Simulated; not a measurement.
**SiHCl2O2: single-point calculation**

The run: single-point calculation of SiHCl2O2, multiplicity 2. Method and program: CCSD(T)/cc-pVDZ, UHF.

A bond length was changed on purpose from its optimised value. The run did not end well.

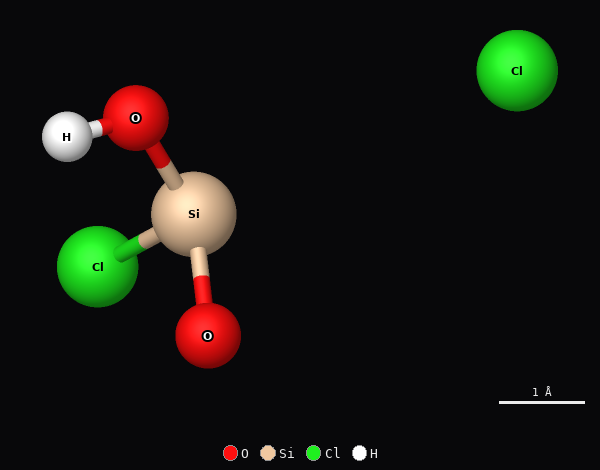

Figure 1. The structure as given in the input (ball-and-stick view, seen at a tilt). Sticks are drawn by distance; a stretched bond gets none, so the picture shows separate pieces. Bond lengths as drawn: Cl–Si 2.03 Å, H–O 0.96 Å and O–Si 1.62 to 1.65 Å.

## The input
```yaml
crystal:
  periodic: [false, false, false]
  atoms:
    - {symbol: O, position_ang: [-0.089089, 1.177390, 3.098379]}
    - {symbol: Si, position_ang: [0.866111, 1.037690, 1.763079]}
    - {symbol: O, position_ang: [2.188911, 0.140690, 2.001679]}
    - {symbol: Cl, position_ang: [-1.218400, -0.789200, -1.696000]}
    - {symbol: Cl, position_ang: [1.248411, 3.008490, 1.452579]}
    - {symbol: H, position_ang: [2.731111, 0.343290, 2.767979]}
basis:
  gaussian:
    orbitals: cc-pVDZ
magnetization:
  spin_polarized: true
  initial_magnetization: 1
correlation:
  method: ccsd_t
  frozen_orbitals: {Cl: 5, H: 0, O: 1, Si: 5}
accuracy: high
scf:
  omitted_lower_state_checks: [cluster_reference, increment]
```

Machine: 1 thread of Arm Neoverse V2, 24 GiB of memory available, shared host.

Launch command:
```bash
dft run run.yaml --threads 1 --pin off --max-ram 3480MiB --events-out events.jsonl --progress --plain --runs-dir runs
```

## The program's output
```
Functional definition: HF
  name "HF"
  exchange = exact_x
  correlation = 0
these checks for a lower state are left out or cut short: cluster_reference, increment
1838 factors; integrals over basis functions are off by at most 3.4e-9 eV
mean field evaluation 1: about -36952.2908 eV, gradient 3.8e1 eV
mean field evaluation 2: about -36952.3399 eV, gradient 3.8e1 eV
mean field evaluation 4: about -36958.7136 eV, gradient 5.0e0 eV
mean field evaluation 8: about -36958.9081 eV, gradient 4.9e-1 eV
mean field evaluation 16: about -36960.1970 eV, gradient 4.6e-1 eV
mean field evaluation 32: about -36960.2148 eV, gradient 5.3e-4 eV
mean field evaluation 64: about -36960.2154 eV, gradient 3.1e-2 eV
mean field evaluation 96: about -36960.2164 eV, gradient 2.3e-7 eV
mean field evaluation 128: about -36960.2139 eV, gradient 1.1e-2 eV
mean field evaluation 160: about -36960.2164 eV, gradient 1.1e-2 eV
mean field evaluation 192: about -36960.2141 eV, gradient 6.9e-2 eV
mean field evaluation 224: about -36960.2145 eV, gradient 4.6e-3 eV
mean field evaluation 256: about -36960.0831 eV, gradient 1.1e-1 eV
mean field evaluation 288: about -36958.7809 eV, gradient 9.3e0 eV
mean field evaluation 320: about -36960.0390 eV, gradient 2.2e0 eV
mean field evaluation 352: about -36958.9134 eV, gradient 2.7e-1 eV
mean field evaluation 384: about -36960.2136 eV, gradient 2.7e-1 eV
mean field -36960.21642801 eV, -1358.2629011947 hartree, gradient 3.6e-8 eV, S^2 1.641680; 16 other end points of the search recorded, 0 dependent functions left out
17 core orbitals not correlated: weight in the atoms' cores, before any rotation towards them, 1.000 or more for the frozen orbitals, at most 0.000 for the correlated occupied ones
reference -36960.21642801 eV, -1358.2629011947 hartree; 16, 15 occupied and 54, 55 virtual orbitals, 1838 factors
second order -17.52539043 eV of doubles, -0.00000000 eV of singles
cycle   1  -18.32829036 eV  change   -8.0e-1 eV  update   1.1e-1
cycle   2  -18.78316330 eV  change   -4.5e-1 eV  update   4.4e-2
cycle   3  -18.93350894 eV  change   -1.5e-1 eV  update   4.0e-2
cycle   4  -19.00709170 eV  change   -7.4e-2 eV  update   3.1e-2
cycle   5  -19.09326492 eV  change   -8.6e-2 eV  update   2.4e-2
cycle   6  -19.15602232 eV  change   -6.3e-2 eV  update   1.6e-2
cycle   7  -19.20027889 eV  change   -4.4e-2 eV  update   1.2e-2
cycle   8  -19.23118076 eV  change   -3.1e-2 eV  update   8.4e-3
cycle   9  -19.24755471 eV  change   -1.6e-2 eV  update   5.9e-3
cycle  10  -19.25071046 eV  change   -3.2e-3 eV  update   4.3e-3
cycle  11  -19.25909526 eV  change   -8.4e-3 eV  update   3.3e-3
cycle  12  -19.26270130 eV  change   -3.6e-3 eV  update   2.7e-3
cycle  13  -19.26066297 eV  change    2.0e-3 eV  update   2.1e-3
cycle  14  -19.26382210 eV  change   -3.2e-3 eV  update   1.7e-3
cycle  15  -19.26160201 eV  change    2.2e-3 eV  update   1.3e-3
cycle  16  -19.26248910 eV  change   -8.9e-4 eV  update   9.4e-4
cycle  17  -19.26320940 eV  change   -7.2e-4 eV  update   5.3e-4
cycle  18  -19.26404643 eV  change   -8.4e-4 eV  update   3.3e-4
cycle  19  -19.26447496 eV  change   -4.3e-4 eV  update   2.1e-4
cycle  20  -19.26440362 eV  change    7.1e-5 eV  update   1.5e-4
cycle  21  -19.26428751 eV  change    1.2e-4 eV  update   1.1e-4
cycle  22  -19.26425141 eV  change    3.6e-5 eV  update   9.0e-5
cycle  23  -19.26424659 eV  change    4.8e-6 eV  update   7.8e-5
cycle  24  -19.26426294 eV  change   -1.6e-5 eV  update   7.1e-5
cycle  25  -19.26424276 eV  change    2.0e-5 eV  update   6.8e-5
cycle  26  -19.26421129 eV  change    3.1e-5 eV  update   6.7e-5
cycle  27  -19.26421543 eV  change   -4.1e-6 eV  update   6.6e-5
cycle  28  -19.26420306 eV  change    1.2e-5 eV  update   6.5e-5
cycle  29  -19.26415623 eV  change    4.7e-5 eV  update   6.5e-5
cycle  30  -19.26411829 eV  change    3.8e-5 eV  update   5.9e-5
cycle  31  -19.26407928 eV  change    3.9e-5 eV  update   5.7e-5
cycle  32  -19.26405604 eV  change    2.3e-5 eV  update   5.4e-5
cycle  33  -19.26402035 eV  change    3.6e-5 eV  update   5.0e-5
cycle  34  -19.26402293 eV  change   -2.6e-6 eV  update   4.3e-5
cycle  35  -19.26404670 eV  change   -2.4e-5 eV  update   3.9e-5
cycle  36  -19.26408756 eV  change   -4.1e-5 eV  update   3.5e-5
cycle  37  -19.26416334 eV  change   -7.6e-5 eV  update   3.1e-5
cycle  38  -19.26420307 eV  change   -4.0e-5 eV  update   2.7e-5
cycle  39  -19.26421882 eV  change   -1.6e-5 eV  update   2.5e-5
cycle  40  -19.26422675 eV  change   -7.9e-6 eV  update   2.5e-5
cycle  41  -19.26422555 eV  change    1.2e-6 eV  update   2.4e-5
cycle  42  -19.26422497 eV  change    5.8e-7 eV  update   2.4e-5
cycle  43  -19.26422584 eV  change   -8.7e-7 eV  update   2.4e-5
cycle  44  -19.26422121 eV  change    4.6e-6 eV  update   2.4e-5
cycle  45  -19.26421663 eV  change    4.6e-6 eV  update   2.4e-5
cycle  46  -19.26421018 eV  change    6.5e-6 eV  update   2.3e-5
cycle  47  -19.26420320 eV  change    7.0e-6 eV  update   2.3e-5
cycle  48  -19.26421166 eV  change   -8.5e-6 eV  update   2.2e-5
cycle  49  -19.26421946 eV  change   -7.8e-6 eV  update   2.1e-5
cycle  50  -19.26421924 eV  change    2.1e-7 eV  update   1.9e-5
cycle  51  -19.26421710 eV  change    2.1e-6 eV  update   1.7e-5
cycle  52  -19.26421193 eV  change    5.2e-6 eV  update   1.5e-5
cycle  53  -19.26421368 eV  change   -1.7e-6 eV  update   1.1e-5
cycle  54  -19.26422031 eV  change   -6.6e-6 eV  update   7.1e-6
cycle  55  -19.26421983 eV  change    4.8e-7 eV  update   4.8e-6
cycle  56  -19.26422041 eV  change   -5.9e-7 eV  update   3.7e-6
cycle  57  -19.26422113 eV  change   -7.1e-7 eV  update   3.3e-6
cycle  58  -19.26422472 eV  change   -3.6e-6 eV  update   3.1e-6
cycle  59  -19.26423453 eV  change   -9.8e-6 eV  update   2.8e-6
cycle  60  -19.26424020 eV  change   -5.7e-6 eV  update   2.2e-6
cycle  61  -19.26424275 eV  change   -2.5e-6 eV  update   1.9e-6
cycle  62  -19.26424432 eV  change   -1.6e-6 eV  update   1.7e-6
cycle  63  -19.26424573 eV  change   -1.4e-6 eV  update   1.6e-6
cycle  64  -19.26424569 eV  change    4.1e-8 eV  update   1.5e-6
cycle  65  -19.26424547 eV  change    2.2e-7 eV  update   1.3e-6
cycle  66  -19.26424446 eV  change    1.0e-6 eV  update   1.3e-6
cycle  67  -19.26424336 eV  change    1.1e-6 eV  update   1.2e-6
cycle  68  -19.26424288 eV  change    4.9e-7 eV  update   1.1e-6
cycle  69  -19.26424207 eV  change    8.1e-7 eV  update   1.0e-6
cycle  70  -19.26424162 eV  change    4.5e-7 eV  update   9.1e-7
cycle  71  -19.26424161 eV  change    1.1e-8 eV  update   7.6e-7
cycle  72  -19.26424135 eV  change    2.5e-7 eV  update   6.6e-7
cycle  73  -19.26424141 eV  change   -5.1e-8 eV  update   5.8e-7
cycle  74  -19.26424171 eV  change   -3.1e-7 eV  update   5.3e-7
cycle  75  -19.26424205 eV  change   -3.4e-7 eV  update   5.0e-7
cycle  76  -19.26424239 eV  change   -3.4e-7 eV  update   4.9e-7
cycle  77  -19.26424256 eV  change   -1.7e-7 eV  update   4.8e-7
cycle  78  -19.26424270 eV  change   -1.4e-7 eV  update   4.6e-7
cycle  79  -19.26424278 eV  change   -8.3e-8 eV  update   4.6e-7
cycle  80  -19.26424286 eV  change   -7.9e-8 eV  update   4.5e-7
cycle  81  -19.26424274 eV  change    1.1e-7 eV  update   4.4e-7
cycle  82  -19.26424250 eV  change    2.4e-7 eV  update   4.3e-7
cycle  83  -19.26424222 eV  change    2.9e-7 eV  update   4.1e-7
cycle  84  -19.26424193 eV  change    2.8e-7 eV  update   3.9e-7
cycle  85  -19.26424178 eV  change    1.6e-7 eV  update   3.7e-7
```

## What the run reported

```csv
quantity,value
outcome,stopped at the time limit
wall time,4 min
peak memory,0.78 GiB
```

## What went wrong

The run was cut off by its time limit, so the output is incomplete.
